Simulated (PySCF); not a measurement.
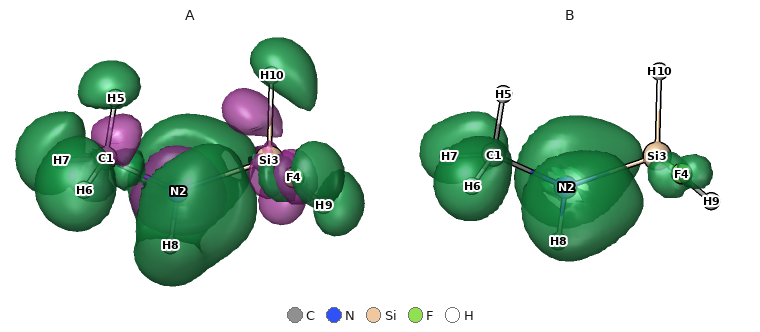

CH6FNSi, SMILES `CN[SiH2]F`. The Fukui function f⁻ from two separate SCF calculations and the density of the HOMO, at ±0.02 e/Å³ (green positive, purple negative).

Computed with PySCF, PBE0/def2-SVPD, geometry: GFN2-xTB. No frequency check shows the geometry to be a minimum.

Input script:

```python
import numpy as np
from pyscf import gto, scf, dft
from pyscf.scf import atom_ks, atom_hf
from scipy.linalg import block_diag

def solve(mol, dm0=None, hcore=None):
    mf = (dft.UKS if mol.spin else dft.RKS)(mol, xc='pbe0')
    mf.grids.level = 3
    mf = mf.density_fit(auxbasis='def2-universal-jkfit')
    mf.conv_tol, mf.max_cycle = 1e-8, 80
    if hcore is not None:
        mf.get_hcore = lambda *args: hcore
    mf.kernel(dm0)
    if not mf.converged:
        mf = mf.newton().run(mf.mo_coeff, mf.mo_occ, max_cycle=30)
    assert mf.converged, 'SCF not converged'
    return mf

mol = gto.M(atom='''
C      1.95446     0.42841     0.14874
N      0.91057    -0.43494    -0.35328
Si    -0.70713    -0.46305     0.18790
F     -1.54813     0.86608    -0.19775
H      1.71646     0.71842     1.16937
H      2.05850     1.33965    -0.45009
H      2.91249    -0.09639     0.14995
H      1.13499    -0.80703    -1.26238
H     -1.37008    -1.54261    -0.51740
H     -0.72013    -0.44995     1.64024
''', basis='def2-svpd', charge=0, spin=0, verbose=4)
mf = solve(mol)
out = dict(e0=mf.e_tot, dm0=mf.make_rdm1(), c=mf.mo_coeff, occ=mf.mo_occ, eps=mf.mo_energy)
for name, dq, spin in [('cation', 1, 1), ('anion', -1, 1)]:
    ion = mol.copy().set(charge=mol.charge + dq, spin=spin).build()
    mi = solve(ion)
    if spin and dq > 0 and mol.nao < 130:
        c, _, stable, _ = mi.stability(return_status=True)
        if not stable:
            mi = solve(ion, mi.make_rdm1(c, mi.mo_occ))
    print(name, 'vertical energy change / eV', (mi.e_tot - mf.e_tot) * 27.211386)
    out.update({'e_' + name: mi.e_tot, 'dm_' + name: mi.make_rdm1(), 's2_' + name: mi.spin_square()[0], 'eps_' + name: mi.mo_energy, 'occ_' + name: mi.mo_occ})
# spherically averaged free atoms, for the promolecule
atm = atom_ks.get_atm_nrks(mol, xc='pbe0')
pro = block_diag(*[(atm[a[0]][2] * atm[a[0]][3]) @ atm[a[0]][2].T for a in mol._atom])
np.savez('result.npz', pro=pro, **out)
```

Run with:

```sh
OMP_NUM_THREADS=1 python input.py
```

The run took 78 s on 1 thread of Arm Neoverse V1 (shared host), peak memory 0.61 GiB.

Partitions, critical points and surface values were worked out afterwards from this run's density.

Which panel is which, and how good is the frozen-orbital picture?

Answer. A is f⁻ (it has negative regions), B the HOMO density. The HOMO lies on N2 (57 %), Si3 (11 %) and C1 (11 %); f⁻ (Hirshfeld-condensed) is largest on N2 (0.30); the vertical ionisation energy is 9.57 eV (the stability of the cation's solution wasn't checked). Relaxation shifts 30 % of the electron between atoms. The orbital energy is −7.33 eV.
